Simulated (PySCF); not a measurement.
**C4H9ClO2Si: NMR shielding calculation**

- system: C4H9ClO2Si
- method: GIAO PBE0/pcSseg-1 NMR shielding, non-relativistic, gas phase (PySCF 2.14.0)

The geometry comes from this level: GFN2-xTB. Figures and captions count atoms from 1; the log counts them from 0 in places.

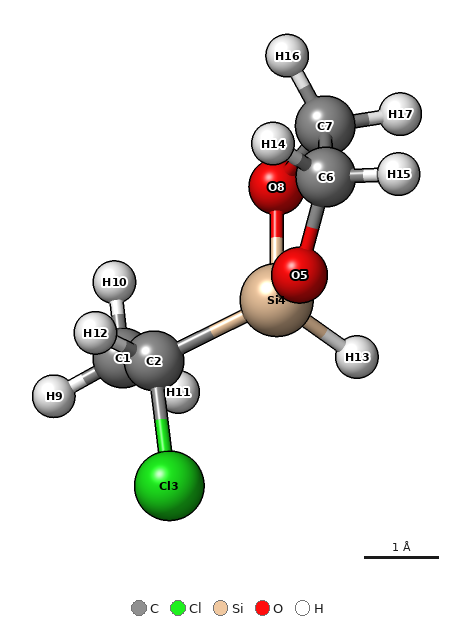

*The structure (ball-and-stick view, seen at a tilt; atoms are numbered from 1 in the order of the input).*

Bond lengths as drawn: C–C 1.51 to 1.55 Å, C–Cl 1.79 Å, C–H 1.09 Å, C–O 1.40 Å, C–Si 1.90 Å, H–Si 1.46 Å and O–Si 1.63 to 1.64 Å.

## Input
```
{"job": {"kind": "nmr", "xc": "PBE0", "basis": "pcSseg-1"}, "charge": 0, "multiplicity": 1}
C     -2.561202     0.827643     0.216730
C     -1.736021    -0.436486     0.093584
Cl    -2.554322    -1.554432    -1.041250
Si    -0.012003    -0.139963    -0.638895
O      1.044013    -1.368914    -0.421888
C      2.241695    -0.931994     0.155637
C      2.150920     0.595883     0.374425
O      0.814352     0.979245     0.227755
H     -3.556800     0.610753     0.599400
H     -2.059361     1.513352     0.894938
H     -2.659712     1.311151    -0.751702
H     -1.718552    -0.967047     1.047365
H     -0.086063     0.210400    -2.054253
H      2.378339    -1.461639     1.102469
H      3.067686    -1.181588    -0.514475
H      2.487530     0.884245     1.372063
H      2.752502     1.121421    -0.372890
```

The first line tells a small driver script what to run in PySCF; the rest is the geometry in Å.

Launched with:
```bash
OMP_NUM_THREADS=1 python <driver script> task.json out
```

## Log
```
coarse grid: 15344 points
cycle   1  E = -1057.1513188278  dE =  1.176e+00  |g| = 8.893e-01  |ddm| = 3.694e+00
cycle   2  E = -1056.9832212224  dE =  1.681e-01  |g| = 1.318e+00  |ddm| = 1.767e+00
cycle   3  E = -1057.2924605532  dE = -3.092e-01  |g| = 8.682e-02  |ddm| = 1.169e+00
cycle   4  E = -1057.2938224031  dE = -1.362e-03  |g| = 3.305e-02  |ddm| = 9.516e-02
cycle   5  E = -1057.2940663856  dE = -2.440e-04  |g| = 7.132e-03  |ddm| = 3.141e-02
cycle   6  E = -1057.2940773966  dE = -1.101e-05  |g| = 2.247e-03  |ddm| = 8.292e-03
cycle   7  E = -1057.2940784779  dE = -1.081e-06  |g| = 5.825e-04  |ddm| = 2.738e-03
final grid: 139272 points
cycle   8  E = -1057.3614846135  dE = -3.181e-05  |g| = 1.239e-02  |ddm| = 2.253e-02
cycle   9  E = -1057.3614566536  dE =  2.796e-05  |g| = 1.747e-02  |ddm| = 1.845e-02
cycle  10  E = -1057.3615127527  dE = -5.610e-05  |g| = 1.342e-03  |ddm| = 1.154e-02
cycle  11  E = -1057.3615130806  dE = -3.279e-07  |g| = 2.541e-04  |ddm| = 1.282e-03
cycle  12  E = -1057.3615130945  dE = -1.387e-08  |g| = 4.968e-05  |ddm| = 2.289e-04
cycle  13  E = -1057.3615130950  dE = -5.139e-10  |g| = 1.449e-05  |ddm| = 6.686e-05
```

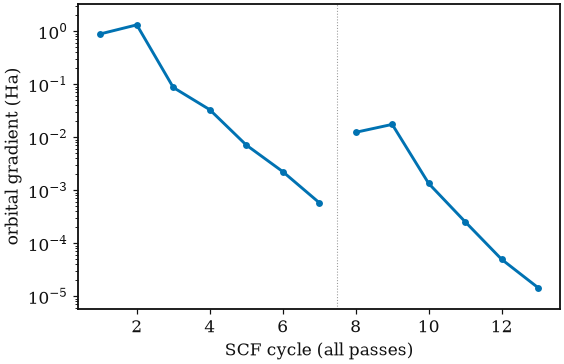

*Convergence of the self-consistent field: orbital gradient against the SCF cycle. The dotted line marks the change from a coarse to the final integration grid.*

The first 7 cycles use a coarse grid, the final grid takes over at cycle 8, and the field converges after 13 cycles in all.

```
converged SCF energy = -1057.3615130950

GIAO shielding tensors (ppm)
atom      isotropic    diamagn.    paramagn.     s11        s22        s33       span
  0 C      166.465     247.639     -81.174    145.552    165.657    188.186     42.634
  1 C      142.288     253.179    -110.891    118.934    136.595    171.334     52.400
  2 Cl     856.200    1146.831    -290.631    657.294    837.134   1074.171    416.877
  3 Si     352.395     881.279    -528.884    330.120    353.414    373.650     43.530
  4 O      303.736     397.918     -94.182    246.419    294.044    370.746    124.327
  5 C      121.859     243.191    -121.332     90.214    109.571    165.791     75.577
  6 C      121.577     242.797    -121.219     87.137    111.416    166.179     79.042
  7 O      293.799     399.467    -105.667    244.198    285.259    351.942    107.744
  8 H       29.994      28.658       1.336     25.434     27.832     36.716     11.283
  9 H       30.283      30.602      -0.318     24.386     29.020     37.444     13.059
 10 H       30.435      29.879       0.556     27.122     28.447     35.736      8.614
 11 H       28.486      32.322      -3.836     24.659     27.241     33.557      8.898
 12 H       27.053      30.284      -3.231     23.257     25.368     32.535      9.277
 13 H       27.469      28.705      -1.235     22.581     25.492     34.334     11.753
 14 H       27.482      27.392       0.089     23.143     25.464     33.839     10.696
 15 H       27.419      28.282      -0.863     23.132     25.474     33.649     10.517
 16 H       27.543      28.327      -0.783     22.524     25.651     34.455     11.930
```

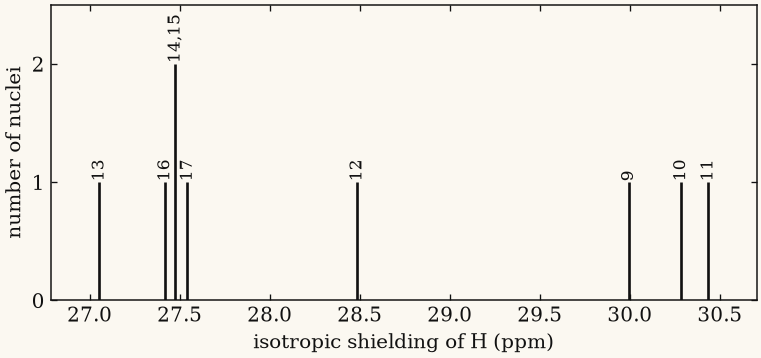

*Isotropic shieldings of the hydrogen nuclei in this fixed geometry, labelled by atom number; shielding grows to the right, so chemical shift grows to the left.*

The least shielded is H13 (27.1 ppm), the most shielded H11 (30.4 ppm).

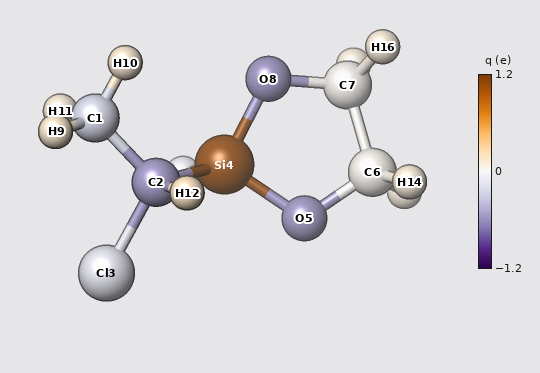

*Mulliken charges, as the colour of each atom (ball-and-stick view, seen at a tilt; atoms are numbered from 1 in the order of the input; Mulliken charges depend strongly on the basis).*

By element: C −0.55 to +0.04, Cl −0.13, Si +1.13, O −0.62 to −0.61 and H −0.12 to +0.18 e.

## Key numbers

- outcome: converged
- total energy: −1057.361513 hartree
- HOMO: −7.88 eV
- LUMO: 0.51 eV
- dipole moment: 2.76 D
- isotropic shielding, C: 121.6 to 166.5 ppm
- isotropic shielding, Cl: 856.2 ppm
- isotropic shielding, Si: 352.4 ppm
- isotropic shielding, O: 293.8 to 303.7 ppm
- isotropic shielding, H: 27.1 to 30.4 ppm
- hardware: 1 CPU thread, shared host
- wall time: 29 s
- peak memory: 0.9 GiB

Hardware used: one thread of Arm Neoverse V1. The machine was shared with other jobs.
